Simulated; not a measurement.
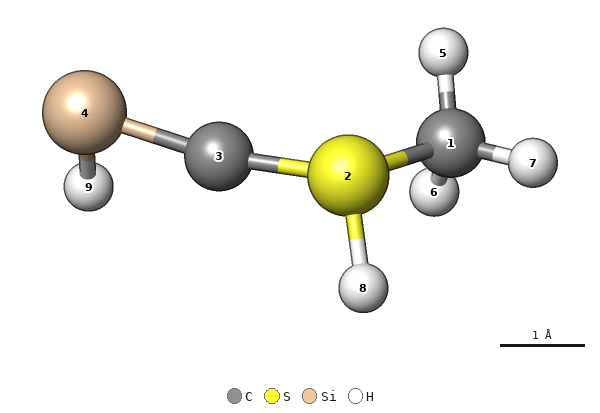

**Figure 1.** The starting structure (ball-and-stick view, seen at a tilt; atoms are numbered from 1 in the order of the input).

# Run report: C₂H₅SSi (charge +1), molecular dynamics (part 1 of 5)

- system: C₂H₅SSi, charge +1
- method: RKS PBE0-D4/def2-SVP

It belongs to a series of runs on one base structure; here: dynamics from the highest image of the converged band. Figures and captions count atoms from 1; the log counts them from 0 in places.

## Output
```
Engine: dft, x86_64-unknown-linux-gnu
Functional definition: PBE0
  parameter a = 0.25
  parameter kappa = 0.804
  parameter beta = 0.06672455060314922
  exchange = (1 - a)*pbe_x(kappa = kappa, mu = beta*pi^2/3) + a*exact_x
  correlation = pbe_c(beta = beta)
951 factors; integrals over basis functions are off by at most 3.9e-4 eV
mean field evaluation 1: about -20821.0090 eV, gradient 8.0e1 eV
mean field evaluation 2: about -20767.9889 eV, gradient 1.3e2 eV
mean field evaluation 4: about -20837.8177 eV, gradient 2.4e1 eV
mean field evaluation 8: about -20839.5790 eV, gradient 1.5e-1 eV
mean field evaluation 16: about -20839.5959 eV, gradient 5.0e-5 eV
mean field -20839.59592063 eV, -765.8410244977 hartree, gradient 8.3e-6 eV, S^2 0.000000; 0 other end points of the search recorded, 0 dependent functions left out
the calculation of the forces begins
reference -20839.59594637 eV, -765.8410254436 hartree; 23, 23 occupied and 66, 66 virtual orbitals, 951 factors
md step     0: t =     0.00 fs  T =   100.0 K  F+E_penalty+E_count = -20839.75100029 eV  E_kin = 0.090482 eV  conserved = -20839.66051829 eV  (30 SCF iters)
these checks for a lower state are left out or cut short: starts, cluster_reference, orbital_swaps, neighbouring_geometries, increment
951 factors; integrals over basis functions are off by at most 3.9e-4 eV
mean field -20839.59268409 eV, -765.8409055569 hartree, gradient 1.1e-5 eV, S^2 0.000000; 0 other end points of the search recorded, 0 dependent functions left out
the calculation of the forces begins
reference -20839.59270982 eV, -765.8409065028 hartree; 23, 23 occupied and 66, 66 virtual orbitals, 951 factors
md step     1: t =     0.50 fs  T =    96.5 K  F+E_penalty+E_count = -20839.74782739 eV  E_kin = 0.087350 eV  conserved = -20839.66047782 eV  (27 SCF iters)
[... from here on the SCF iterations and repeated set-up lines of each step are left out, up to the last step ...]
md step     2: t =     1.00 fs  T =    87.0 K  F+E_penalty+E_count = -20839.73904326 eV  E_kin = 0.078726 eV  conserved = -20839.66031691 eV  (28 SCF iters)
md step     3: t =     1.50 fs  T =    74.2 K  F+E_penalty+E_count = -20839.72723351 eV  E_kin = 0.067145 eV  conserved = -20839.66008804 eV  (27 SCF iters)
md step     4: t =     2.00 fs  T =    62.0 K  F+E_penalty+E_count = -20839.71599190 eV  E_kin = 0.056107 eV  conserved = -20839.65988457 eV  (26 SCF iters)
md step     5: t =     2.50 fs  T =    53.8 K  F+E_penalty+E_count = -20839.70848169 eV  E_kin = 0.048685 eV  conserved = -20839.65979689 eV  (26 SCF iters)
md step     6: t =     3.00 fs  T =    51.1 K  F+E_penalty+E_count = -20839.70606750 eV  E_kin = 0.046208 eV  conserved = -20839.65985987 eV  (25 SCF iters)
md step     7: t =     3.50 fs  T =    52.8 K  F+E_penalty+E_count = -20839.70778775 eV  E_kin = 0.047756 eV  conserved = -20839.66003221 eV  (27 SCF iters)
md step     8: t =     4.00 fs  T =    56.1 K  F+E_penalty+E_count = -20839.71097257 eV  E_kin = 0.050749 eV  conserved = -20839.66022387 eV  (27 SCF iters)
md step     9: t =     4.50 fs  T =    57.8 K  F+E_penalty+E_count = -20839.71260782 eV  E_kin = 0.052259 eV  conserved = -20839.66034865 eV  (27 SCF iters)
md step    10: t =     5.00 fs  T =    55.6 K  F+E_penalty+E_count = -20839.71066883 eV  E_kin = 0.050306 eV  conserved = -20839.66036310 eV  (27 SCF iters)
md step    11: t =     5.50 fs  T =    49.2 K  F+E_penalty+E_count = -20839.70482661 eV  E_kin = 0.044553 eV  conserved = -20839.66027359 eV  (27 SCF iters)
md step    12: t =     6.00 fs  T =    40.1 K  F+E_penalty+E_count = -20839.69638972 eV  E_kin = 0.036269 eV  conserved = -20839.66012036 eV  (26 SCF iters)
md step    13: t =     6.50 fs  T =    30.7 K  F+E_penalty+E_count = -20839.68770061 eV  E_kin = 0.027745 eV  conserved = -20839.65995596 eV  (26 SCF iters)
md step    14: t =     7.00 fs  T =    23.7 K  F+E_penalty+E_count = -20839.68131352 eV  E_kin = 0.021485 eV  conserved = -20839.65982878 eV  (26 SCF iters)
md step    15: t =     7.50 fs  T =    21.5 K  F+E_penalty+E_count = -20839.67922149 eV  E_kin = 0.019449 eV  conserved = -20839.65977293 eV  (25 SCF iters)
md step    16: t =     8.00 fs  T =    24.9 K  F+E_penalty+E_count = -20839.68230262 eV  E_kin = 0.022499 eV  conserved = -20839.65980336 eV  (25 SCF iters)
md step    17: t =     8.50 fs  T =    33.3 K  F+E_penalty+E_count = -20839.69007536 eV  E_kin = 0.030162 eV  conserved = -20839.65991372 eV  (25 SCF iters)
md step    18: t =     9.00 fs  T =    45.0 K  F+E_penalty+E_count = -20839.70079879 eV  E_kin = 0.040721 eV  conserved = -20839.66007790 eV  (27 SCF iters)
md step    19: t =     9.50 fs  T =    57.1 K  F+E_penalty+E_count = -20839.71190167 eV  E_kin = 0.051649 eV  conserved = -20839.66025244 eV  (27 SCF iters)
md step    20: t =    10.00 fs  T =    66.6 K  F+E_penalty+E_count = -20839.72067950 eV  E_kin = 0.060295 eV  conserved = -20839.66038483 eV  (27 SCF iters)
md step    21: t =    10.50 fs  T =    71.5 K  F+E_penalty+E_count = -20839.72512530 eV  E_kin = 0.064699 eV  conserved = -20839.66042651 eV  (28 SCF iters)
md step    22: t =    11.00 fs  T =    71.1 K  F+E_penalty+E_count = -20839.72467686 eV  E_kin = 0.064325 eV  conserved = -20839.66035236 eV  (31 SCF iters)
md step    23: t =    11.50 fs  T =    66.7 K  F+E_penalty+E_count = -20839.72057602 eV  E_kin = 0.060396 eV  conserved = -20839.66018022 eV  (27 SCF iters)
md step    24: t =    12.00 fs  T =    61.4 K  F+E_penalty+E_count = -20839.71555294 eV  E_kin = 0.055576 eV  conserved = -20839.65997709 eV  (27 SCF iters)
md step    25: t =    12.50 fs  T =    58.5 K  F+E_penalty+E_count = -20839.71277507 eV  E_kin = 0.052940 eV  conserved = -20839.65983528 eV  (27 SCF iters)
md step    26: t =    13.00 fs  T =    60.4 K  F+E_penalty+E_count = -20839.71443323 eV  E_kin = 0.054608 eV  conserved = -20839.65982511 eV  (25 SCF iters)
md step    27: t =    13.50 fs  T =    67.1 K  F+E_penalty+E_count = -20839.72068286 eV  E_kin = 0.060731 eV  conserved = -20839.65995162 eV  (26 SCF iters)
md step    28: t =    14.00 fs  T =    76.7 K  F+E_penalty+E_count = -20839.72956859 eV  E_kin = 0.069417 eV  conserved = -20839.66015126 eV  (26 SCF iters)
md step    29: t =    14.50 fs  T =    85.8 K  F+E_penalty+E_count = -20839.73798069 eV  E_kin = 0.077650 eV  conserved = -20839.66033112 eV  (26 SCF iters)
md step    30: t =    15.00 fs  T =    91.3 K  F+E_penalty+E_count = -20839.74307189 eV  E_kin = 0.082653 eV  conserved = -20839.66041885 eV  (26 SCF iters)
md step    31: t =    15.50 fs  T =    91.7 K  F+E_penalty+E_count = -20839.74338895 eV  E_kin = 0.082999 eV  conserved = -20839.66038978 eV  (27 SCF iters)
md step    32: t =    16.00 fs  T =    87.3 K  F+E_penalty+E_count = -20839.73928556 eV  E_kin = 0.079020 eV  conserved = -20839.66026569 eV  (27 SCF iters)
md step    33: t =    16.50 fs  T =    80.2 K  F+E_penalty+E_count = -20839.73262353 eV  E_kin = 0.072530 eV  conserved = -20839.66009389 eV  (27 SCF iters)
md step    34: t =    17.00 fs  T =    73.1 K  F+E_penalty+E_count = -20839.72604930 eV  E_kin = 0.066122 eV  conserved = -20839.65992700 eV  (26 SCF iters)
md step    35: t =    17.50 fs  T =    68.9 K  F+E_penalty+E_count = -20839.72216445 eV  E_kin = 0.062356 eV  conserved = -20839.65980853 eV  (26 SCF iters)
md step    36: t =    18.00 fs  T =    69.7 K  F+E_penalty+E_count = -20839.72282583 eV  E_kin = 0.063060 eV  conserved = -20839.65976535 eV  (27 SCF iters)
md step    37: t =    18.50 fs  T =    76.2 K  F+E_penalty+E_count = -20839.72870809 eV  E_kin = 0.068903 eV  conserved = -20839.65980487 eV  (26 SCF iters)
md step    38: t =    19.00 fs  T =    87.6 K  F+E_penalty+E_count = -20839.73918365 eV  E_kin = 0.079269 eV  conserved = -20839.65991445 eV  (26 SCF iters)
md step    39: t =    19.50 fs  T =   102.2 K  F+E_penalty+E_count = -20839.75252596 eV  E_kin = 0.092462 eV  conserved = -20839.66006395 eV  (26 SCF iters)
md step    40: t =    20.00 fs  T =   117.4 K  F+E_penalty+E_count = -20839.76640076 eV  E_kin = 0.106191 eV  conserved = -20839.66020939 eV  (26 SCF iters)
md step    41: t =    20.50 fs  T =   130.7 K  F+E_penalty+E_count = -20839.77857367 eV  E_kin = 0.118273 eV  conserved = -20839.66030055 eV  (26 SCF iters)
md step    42: t =    21.00 fs  T =   140.8 K  F+E_penalty+E_count = -20839.78770163 eV  E_kin = 0.127407 eV  conserved = -20839.66029440 eV  (26 SCF iters)
md step    43: t =    21.50 fs  T =   147.9 K  F+E_penalty+E_count = -20839.79398658 eV  E_kin = 0.133812 eV  conserved = -20839.66017475 eV  (27 SCF iters)
md step    44: t =    22.00 fs  T =   154.1 K  F+E_penalty+E_count = -20839.79939134 eV  E_kin = 0.139421 eV  conserved = -20839.65996985 eV  (26 SCF iters)
md step    45: t =    22.50 fs  T =   162.9 K  F+E_penalty+E_count = -20839.80716295 eV  E_kin = 0.147410 eV  conserved = -20839.65975326 eV  (26 SCF iters)
md step    46: t =    23.00 fs  T =   178.0 K  F+E_penalty+E_count = -20839.82068293 eV  E_kin = 0.161068 eV  conserved = -20839.65961466 eV  (30 SCF iters)
md step    47: t =    23.50 fs  T =   201.7 K  F+E_penalty+E_count = -20839.84210364 eV  E_kin = 0.182494 eV  conserved = -20839.65960944 eV  (26 SCF iters)
md step    48: t =    24.00 fs  T =   234.1 K  F+E_penalty+E_count = -20839.87151609 eV  E_kin = 0.211793 eV  conserved = -20839.65972275 eV  (31 SCF iters)
md step    49: t =    24.50 fs  T =   273.3 K  F+E_penalty+E_count = -20839.90718091 eV  E_kin = 0.247305 eV  conserved = -20839.65987611 eV  (31 SCF iters)
md step    50: t =    25.00 fs  T =   316.9 K  F+E_penalty+E_count = -20839.94672073 eV  E_kin = 0.286748 eV  conserved = -20839.65997260 eV  (31 SCF iters)
md step    51: t =    25.50 fs  T =   363.2 K  F+E_penalty+E_count = -20839.98860833 eV  E_kin = 0.328663 eV  conserved = -20839.65994556 eV  (31 SCF iters)
md step    52: t =    26.00 fs  T =   412.7 K  F+E_penalty+E_count = -20840.03322064 eV  E_kin = 0.373439 eV  conserved = -20839.65978132 eV  (30 SCF iters, 3 dispersion substeps)
md step    53: t =    26.50 fs  T =   468.1 K  F+E_penalty+E_count = -20840.08309715 eV  E_kin = 0.423585 eV  conserved = -20839.65951235 eV  (29 SCF iters, 3 dispersion substeps)
md step    54: t =    27.00 fs  T =   534.1 K  F+E_penalty+E_count = -20840.14247644 eV  E_kin = 0.483277 eV  conserved = -20839.65919949 eV  (30 SCF iters, 3 dispersion substeps)
md step    55: t =    27.50 fs  T =   616.1 K  F+E_penalty+E_count = -20840.21639095 eV  E_kin = 0.557479 eV  conserved = -20839.65891177 eV  (30 SCF iters, 3 dispersion substeps)
md step    56: t =    28.00 fs  T =   719.3 K  F+E_penalty+E_count = -20840.30959770 eV  E_kin = 0.650876 eV  conserved = -20839.65872160 eV  (29 SCF iters, 3 dispersion substeps)
md step    57: t =    28.50 fs  T =   847.4 K  F+E_penalty+E_count = -20840.42544284 eV  E_kin = 0.766736 eV  conserved = -20839.65870718 eV  (30 SCF iters, 3 dispersion substeps)
md step    58: t =    29.00 fs  T =  1001.0 K  F+E_penalty+E_count = -20840.56466804 eV  E_kin = 0.905714 eV  conserved = -20839.65895360 eV  (29 SCF iters, 3 dispersion substeps)
md step    59: t =    29.50 fs  T =  1177.3 K  F+E_penalty+E_count = -20840.72483345 eV  E_kin = 1.065268 eV  conserved = -20839.65956563 eV  (30 SCF iters, 3 dispersion substeps)
md step    60: t =    30.00 fs  T =  1368.2 K  F+E_penalty+E_count = -20840.89872613 eV  E_kin = 1.238011 eV  conserved = -20839.66071513 eV  (30 SCF iters, 3 dispersion substeps)
md step    61: t =    30.50 fs  T =  1556.8 K  F+E_penalty+E_count = -20841.07111102 eV  E_kin = 1.408603 eV  conserved = -20839.66250847 eV  (30 SCF iters, 3 dispersion substeps)
md step    62: t =    31.00 fs  T =  1716.8 K  F+E_penalty+E_count = -20841.21826504 eV  E_kin = 1.553392 eV  conserved = -20839.66487324 eV  (29 SCF iters, 3 dispersion substeps)
md step    63: t =    31.50 fs  T =  1815.1 K  F+E_penalty+E_count = -20841.30954325 eV  E_kin = 1.642327 eV  conserved = -20839.66721622 eV  (30 SCF iters, 3 dispersion substeps)
md step    64: t =    32.00 fs  T =  1821.7 K  F+E_penalty+E_count = -20841.31640230 eV  E_kin = 1.648274 eV  conserved = -20839.66812843 eV  (30 SCF iters, 3 dispersion substeps)
md step    65: t =    32.50 fs  T =  1731.2 K  F+E_penalty+E_count = -20841.23232347 eV  E_kin = 1.566418 eV  conserved = -20839.66590506 eV  (30 SCF iters, 3 dispersion substeps)
md step    66: t =    33.00 fs  T =  1584.2 K  F+E_penalty+E_count = -20841.09422483 eV  E_kin = 1.433438 eV  conserved = -20839.66078663 eV  (30 SCF iters, 3 dispersion substeps)
md step    67: t =    33.50 fs  T =  1457.4 K  F+E_penalty+E_count = -20840.97541411 eV  E_kin = 1.318640 eV  conserved = -20839.65677446 eV  (28 SCF iters, 3 dispersion substeps)
md step    68: t =    34.00 fs  T =  1407.0 K  F+E_penalty+E_count = -20840.93099576 eV  E_kin = 1.273053 eV  conserved = -20839.65794286 eV  (29 SCF iters, 3 dispersion substeps)
md step    69: t =    34.50 fs  T =  1417.9 K  F+E_penalty+E_count = -20840.94564383 eV  E_kin = 1.282923 eV  conserved = -20839.66272037 eV  (30 SCF iters, 3 dispersion substeps)
md step    70: t =    35.00 fs  T =  1422.3 K  F+E_penalty+E_count = -20840.95328089 eV  E_kin = 1.286965 eV  conserved = -20839.66631617 eV  (30 SCF iters, 3 dispersion substeps)
md step    71: t =    35.50 fs  T =  1363.3 K  F+E_penalty+E_count = -20840.90019124 eV  E_kin = 1.233511 eV  conserved = -20839.66668027 eV  (30 SCF iters, 3 dispersion substeps)
md step    72: t =    36.00 fs  T =  1228.3 K  F+E_penalty+E_count = -20840.77627833 eV  E_kin = 1.111390 eV  conserved = -20839.66488819 eV  (27 SCF iters, 3 dispersion substeps)
md step    73: t =    36.50 fs  T =  1040.1 K  F+E_penalty+E_count = -20840.60364314 eV  E_kin = 0.941079 eV  conserved = -20839.66256434 eV  (27 SCF iters, 3 dispersion substeps)
md step    74: t =    37.00 fs  T =   833.2 K  F+E_penalty+E_count = -20840.41445165 eV  E_kin = 0.753854 eV  conserved = -20839.66059778 eV  (27 SCF iters, 3 dispersion substeps)
md step    75: t =    37.50 fs  T =   639.0 K  F+E_penalty+E_count = -20840.23735898 eV  E_kin = 0.578135 eV  conserved = -20839.65922374 eV  (27 SCF iters, 3 dispersion substeps)
md step    76: t =    38.00 fs  T =   480.5 K  F+E_penalty+E_count = -20840.09312882 eV  E_kin = 0.434746 eV  conserved = -20839.65838324 eV  (28 SCF iters, 3 dispersion substeps)
md step    77: t =    38.50 fs  T =   372.3 K  F+E_penalty+E_count = -20839.99484415 eV  E_kin = 0.336897 eV  conserved = -20839.65794715 eV  (28 SCF iters, 3 dispersion substeps)
md step    78: t =    39.00 fs  T =   322.3 K  F+E_penalty+E_count = -20839.94945576 eV  E_kin = 0.291654 eV  conserved = -20839.65780154 eV  (28 SCF iters, 3 dispersion substeps)
md step    79: t =    39.50 fs  T =   333.2 K  F+E_penalty+E_count = -20839.95933165 eV  E_kin = 0.301460 eV  conserved = -20839.65787122 eV  (29 SCF iters, 3 dispersion substeps)
md step    80: t =    40.00 fs  T =   403.7 K  F+E_penalty+E_count = -20840.02337711 eV  E_kin = 0.365249 eV  conserved = -20839.65812829 eV  (29 SCF iters, 3 dispersion substeps)
md step    81: t =    40.50 fs  T =   529.3 K  F+E_penalty+E_count = -20840.13748810 eV  E_kin = 0.478887 eV  conserved = -20839.65860077 eV  (28 SCF iters, 3 dispersion substeps)
md step    82: t =    41.00 fs  T =   701.6 K  F+E_penalty+E_count = -20840.29417970 eV  E_kin = 0.634802 eV  conserved = -20839.65937723 eV  (29 SCF iters, 3 dispersion substeps)
md step    83: t =    41.50 fs  T =   907.1 K  F+E_penalty+E_count = -20840.48139031 eV  E_kin = 0.820789 eV  conserved = -20839.66060111 eV  (30 SCF iters, 3 dispersion substeps)
md step    84: t =    42.00 fs  T =  1125.3 K  F+E_penalty+E_count = -20840.68065233 eV  E_kin = 1.018234 eV  conserved = -20839.66241847 eV  (30 SCF iters, 3 dispersion substeps)
md step    85: t =    42.50 fs  T =  1327.0 K  F+E_penalty+E_count = -20840.86550529 eV  E_kin = 1.200709 eV  conserved = -20839.66479610 eV  (30 SCF iters, 3 dispersion substeps)
md step    86: t =    43.00 fs  T =  1476.3 K  F+E_penalty+E_count = -20841.00290750 eV  E_kin = 1.335766 eV  conserved = -20839.66714177 eV  (30 SCF iters, 3 dispersion substeps)
md step    87: t =    43.50 fs  T =  1541.8 K  F+E_penalty+E_count = -20841.06294727 eV  E_kin = 1.395023 eV  conserved = -20839.66792472 eV  (29 SCF iters, 3 dispersion substeps)
md step    88: t =    44.00 fs  T =  1520.2 K  F+E_penalty+E_count = -20841.04081553 eV  E_kin = 1.375492 eV  conserved = -20839.66532336 eV  (30 SCF iters, 3 dispersion substeps)
md step    89: t =    44.50 fs  T =  1458.5 K  F+E_penalty+E_count = -20840.97956592 eV  E_kin = 1.319677 eV  conserved = -20839.65988852 eV  (31 SCF iters, 3 dispersion substeps)
md step    90: t =    45.00 fs  T =  1438.1 K  F+E_penalty+E_count = -20840.95757479 eV  E_kin = 1.301219 eV  conserved = -20839.65635562 eV  (30 SCF iters, 3 dispersion substeps)
md step    91: t =    45.50 fs  T =  1507.8 K  F+E_penalty+E_count = -20841.02310247 eV  E_kin = 1.364329 eV  conserved = -20839.65877350 eV  (30 SCF iters, 3 dispersion substeps)
md step    92: t =    46.00 fs  T =  1633.0 K  F+E_penalty+E_count = -20841.14210304 eV  E_kin = 1.477597 eV  conserved = -20839.66450594 eV  (30 SCF iters, 3 dispersion substeps)
md step    93: t =    46.50 fs  T =  1728.8 K  F+E_penalty+E_count = -20841.23241152 eV  E_kin = 1.564224 eV  conserved = -20839.66818713 eV  (30 SCF iters, 3 dispersion substeps)
md step    94: t =    47.00 fs  T =  1733.0 K  F+E_penalty+E_count = -20841.23620190 eV  E_kin = 1.568082 eV  conserved = -20839.66812015 eV  (30 SCF iters, 3 dispersion substeps)
md step    95: t =    47.50 fs  T =  1637.6 K  F+E_penalty+E_count = -20841.14762869 eV  E_kin = 1.481775 eV  conserved = -20839.66585350 eV  (30 SCF iters, 3 dispersion substeps)
md step    96: t =    48.00 fs  T =  1471.4 K  F+E_penalty+E_count = -20840.99460268 eV  E_kin = 1.331382 eV  conserved = -20839.66322090 eV  (30 SCF iters, 3 dispersion substeps)
md step    97: t =    48.50 fs  T =  1273.1 K  F+E_penalty+E_count = -20840.81308508 eV  E_kin = 1.151945 eV  conserved = -20839.66113984 eV  (30 SCF iters, 3 dispersion substeps)
md step    98: t =    49.00 fs  T =  1075.3 K  F+E_penalty+E_count = -20840.63278677 eV  E_kin = 0.972979 eV  conserved = -20839.65980803 eV  (31 SCF iters, 3 dispersion substeps)
md step    99: t =    49.50 fs  T =   899.8 K  F+E_penalty+E_count = -20840.47328980 eV  E_kin = 0.814180 eV  conserved = -20839.65910939 eV  (31 SCF iters, 3 dispersion substeps)
md step   100: t =    50.00 fs  T =   758.4 K  F+E_penalty+E_count = -20840.34507246 eV  E_kin = 0.686218 eV  conserved = -20839.65885473 eV  (31 SCF iters, 3 dispersion substeps)
md step   101: t =    50.50 fs  T =   655.3 K  F+E_penalty+E_count = -20840.25182145 eV  E_kin = 0.592958 eV  conserved = -20839.65886347 eV  (31 SCF iters, 3 dispersion substeps)
md step   102: t =    51.00 fs  T =   590.2 K  F+E_penalty+E_count = -20840.19300830 eV  E_kin = 0.534019 eV  conserved = -20839.65898886 eV  (31 SCF iters, 3 dispersion substeps)
md step   103: t =    51.50 fs  T =   560.6 K  F+E_penalty+E_count = -20840.16637229 eV  E_kin = 0.507236 eV  conserved = -20839.65913645 eV  (31 SCF iters, 3 dispersion substeps)
md step   104: t =    52.00 fs  T =   564.0 K  F+E_penalty+E_count = -20840.16953800 eV  E_kin = 0.510280 eV  conserved = -20839.65925771 eV  (31 SCF iters, 3 dispersion substeps)
md step   105: t =    52.50 fs  T =   598.4 K  F+E_penalty+E_count = -20840.20077667 eV  E_kin = 0.541423 eV  conserved = -20839.65935363 eV  (31 SCF iters, 3 dispersion substeps)
md step   106: t =    53.00 fs  T =   662.5 K  F+E_penalty+E_count = -20840.25890576 eV  E_kin = 0.599408 eV  conserved = -20839.65949819 eV  (30 SCF iters, 3 dispersion substeps)
md step   107: t =    53.50 fs  T =   753.8 K  F+E_penalty+E_count = -20840.34187810 eV  E_kin = 0.682039 eV  conserved = -20839.65983895 eV  (28 SCF iters, 3 dispersion substeps)
md step   108: t =    54.00 fs  T =   866.4 K  F+E_penalty+E_count = -20840.44448283 eV  E_kin = 0.783906 eV  conserved = -20839.66057646 eV  (30 SCF iters, 3 dispersion substeps)
md step   109: t =    54.50 fs  T =   987.8 K  F+E_penalty+E_count = -20840.55574092 eV  E_kin = 0.893816 eV  conserved = -20839.66192472 eV  (30 SCF iters, 3 dispersion substeps)
md step   110: t =    55.00 fs  T =  1096.7 K  F+E_penalty+E_count = -20840.65633660 eV  E_kin = 0.992351 eV  conserved = -20839.66398511 eV  (30 SCF iters, 3 dispersion substeps)
md step   111: t =    55.50 fs  T =  1162.2 K  F+E_penalty+E_count = -20840.71806374 eV  E_kin = 1.051602 eV  conserved = -20839.66646218 eV  (30 SCF iters, 3 dispersion substeps)
md step   112: t =    56.00 fs  T =  1151.0 K  F+E_penalty+E_count = -20840.70967728 eV  E_kin = 1.041457 eV  conserved = -20839.66821999 eV  (30 SCF iters, 3 dispersion substeps)
md step   113: t =    56.50 fs  T =  1047.5 K  F+E_penalty+E_count = -20840.61494623 eV  E_kin = 0.947786 eV  conserved = -20839.66716036 eV  (30 SCF iters, 3 dispersion substeps)
md step   114: t =    57.00 fs  T =   884.4 K  F+E_penalty+E_count = -20840.46203087 eV  E_kin = 0.800182 eV  conserved = -20839.66184882 eV  (30 SCF iters, 3 dispersion substeps)
```

Timing: the PBE0-D4/def2-SVP dynamics run behind this (9 atoms in its input) took 4.5 min of wall time on 2 threads of Intel Xeon Platinum 8488C (Sapphire Rapids), with a peak memory of 0.19 GiB. Launch command: `dft run input.yaml --threads 2 --pin off --max-ram 3072MiB --backend cpu --events-out ev --progress --plain --runs-dir out`. The host was shared, so the time is rough. The program was a development build.
